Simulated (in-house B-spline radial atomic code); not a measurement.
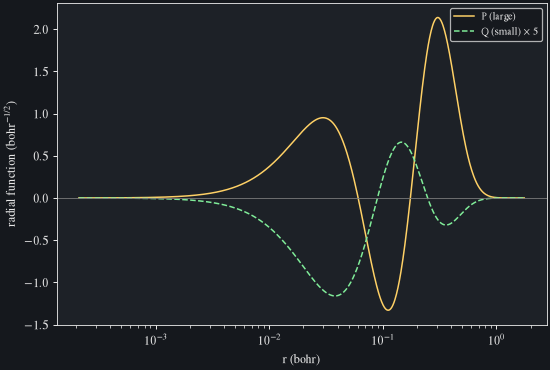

System: Am⁴⁹⁺ (Z = 95, 46 electrons), configuration [Ar] 3d10 4s2 4p5 4d10 5s1 (open shells shared over both j by 2j + 1). Method: Dirac-Hartree-Fock, average of configuration, Fermi nucleus, basis-set limit; computed with an in-house B-spline radial code.

The plot shows the large and small radial components of the 4p3/2 spinor.

**What does the plot show?**

The spinor has κ = −2: the large component has l = 1 and 2 radial nodes (r = 0.0607 and 0.175 bohr), the small one has l = 2. The small component carries 0.42 % of the norm; ⟨r⟩ = 0.310 bohr and the eigenvalue is −3241 eV.

Timing: the run behind this needed 0.89 s of wall time on one thread (processor not recorded).
